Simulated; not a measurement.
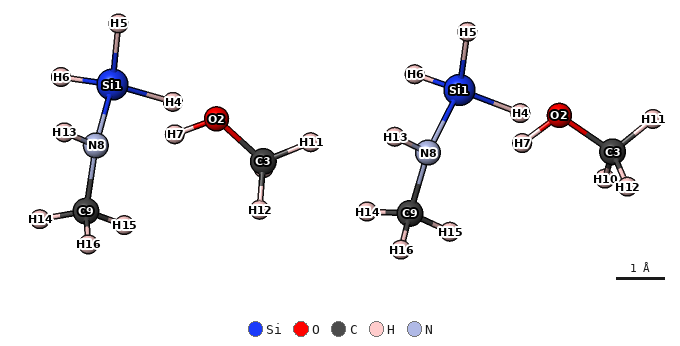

Two geometries of C₂H₁₁NOSi, drawn at one scale. One is the start of a relaxation, the other its converged end. The picture is a ball-and-stick view, seen at a tilt.

Method: RKS PBE0/def2-SVP. Set-up: no spin polarisation; force threshold 0.03 eV/Å; at most 50 steps.

### Which one is relaxed?

The left one is the relaxed one. The run was meant to prepare an end point of a later path (reaction) calculation, from a guessed geometry; whether the relaxed structure still is that end point isn't judged here. The energy falls by 0.099 eV in 9 geometry steps. The largest force component goes from 0.76 to 0.023 eV/Å. The largest move after the best rigid fit is that of H12, 0.81 Å. Largest moves by element: H 0.81 Å, C 0.37 Å, Si 0.23 Å, N 0.22 Å, O 0.13 Å. Some distances before and after: Si1–N8 1.793 → 1.758 Å, O2–H7 0.968 → 0.976 Å, O2–C3 1.397 → 1.392 Å, Si1–H6 1.506 → 1.502 Å.

Limits of the set-up: the start holds two separate molecules, 2.3 Å apart at their closest, whose relative position is a soft coordinate and is computed without a dispersion correction.

Run time: the PBE0/def2-SVP relaxation behind this (16 atoms in its input) took 40 s of wall time on 4 threads of Arm Neoverse N1, with a peak memory of 0.31 GiB. Command: `dft run input.yaml --threads 4 --pin off --max-ram 5120MiB --backend cpu --events-out ev --progress --plain --runs-dir out`. The host was shared with other jobs. The program was a development build.
